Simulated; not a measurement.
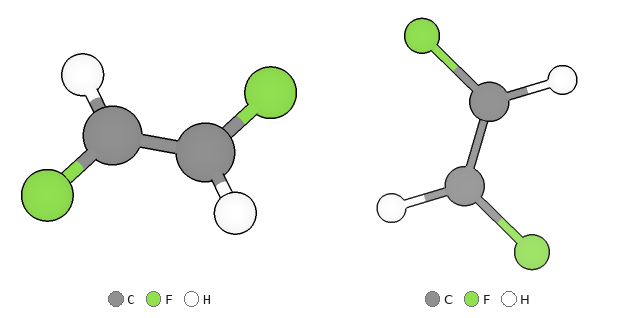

The same structure drawn twice, from different directions.

**Give the formula.**

C₂H₂F₂, 6 atoms: 2 carbon, 2 hydrogen and 2 fluorine.

**How many atoms are distinct by symmetry?**

3: 2 C, 2 F, 2 H.

The parts below concern this one geometry. Atoms keep their numbers from picture to picture. Computed geometry: PBE0-D4/def2-TZVP optimisation.

### Geometry

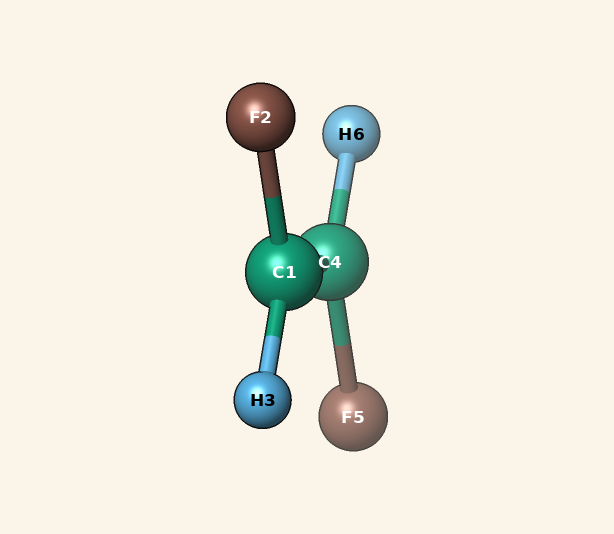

C4 lies behind C1. The molecule seen a little off the C1–C4 bond, C1 in front. Atoms fade into the background with distance from the viewer.

**What is the torsion angle F2–C1–C4–F5? The sign is positive where the front bond must turn clockwise to cover the back bond.**

180°, antiperiplanar (anti).

### Charges

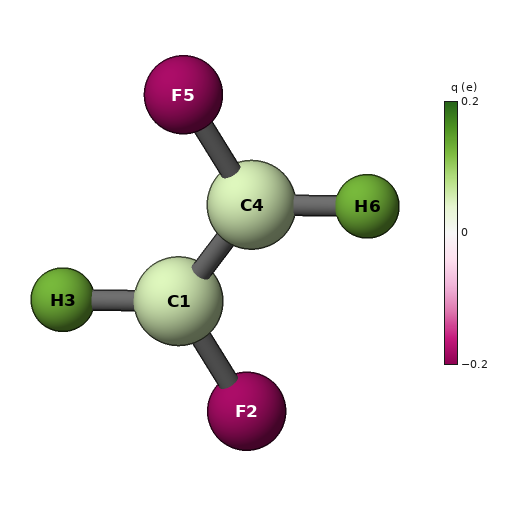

Atoms are coloured by their Mulliken charges. Properties computed with RKS PBE0-D4/def2-TZVP.

List the Mulliken charges.

```json
{"atom": "C1", "value (e)": "0.05"}
{"atom": "F2", "value (e)": "−0.18"}
{"atom": "H3", "value (e)": "0.13"}
{"atom": "C4", "value (e)": "0.05"}
{"atom": "F5", "value (e)": "−0.18"}
{"atom": "H6", "value (e)": "0.13"}
```

### Electronic properties

Method: RKS PBE0-D4/def2-TZVPP.

**What is the HOMO–LUMO gap?**

7.83 eV.

**Give the HOMO energy (Kohn–Sham orbital) at this level.**

−7.56 eV.

### Thermal motion

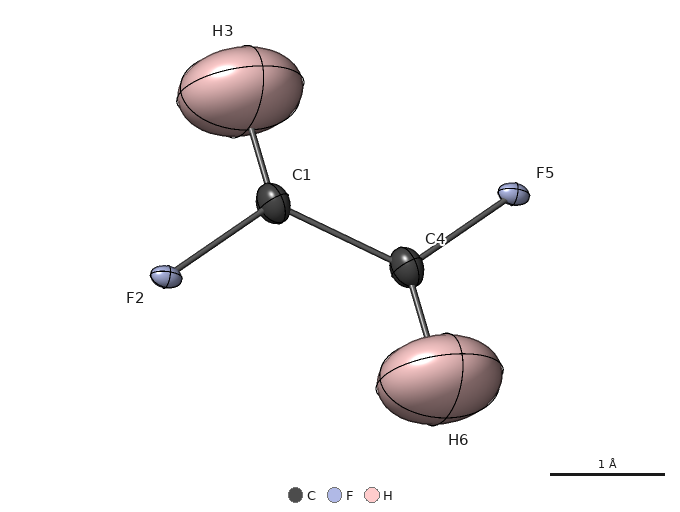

Displacement ellipsoids at the 50 % level, enlarged 3 times, from the internal vibrations of the free molecule (harmonic, no overall translation or rotation; no half-axis is drawn under 0.075 Å). Vibrations computed with RKS PBE0-D4/def2-TZVP. Temperature: 0 K (zero-point motion alone).

List U_eq and the three principal root-mean-square amplitudes for each kind of atom.

```csv
atom,U_eq (Å²),rms amplitudes (Å)
"C1, C4",0.0014,"0.030, 0.040, 0.040"
"F2, F5",0.00066,"0.022, 0.023, 0.031"
"H3, H6",0.0118,"0.079, 0.120, 0.121"
```

Mulliken values depend strongly on the basis set and can even reverse the polarity of a bond.

Wall times with 6 atoms in the input: PBE0-D4/def2-TZVPP, 0.75 s; PBE0-D4/def2-TZVP relaxation, 5.5 s; PBE0-D4/def2-TZVP vibrational analysis, 23 s. They ran on 4 threads (processor not recorded). This isn't a like-for-like benchmark. The program was a development build.
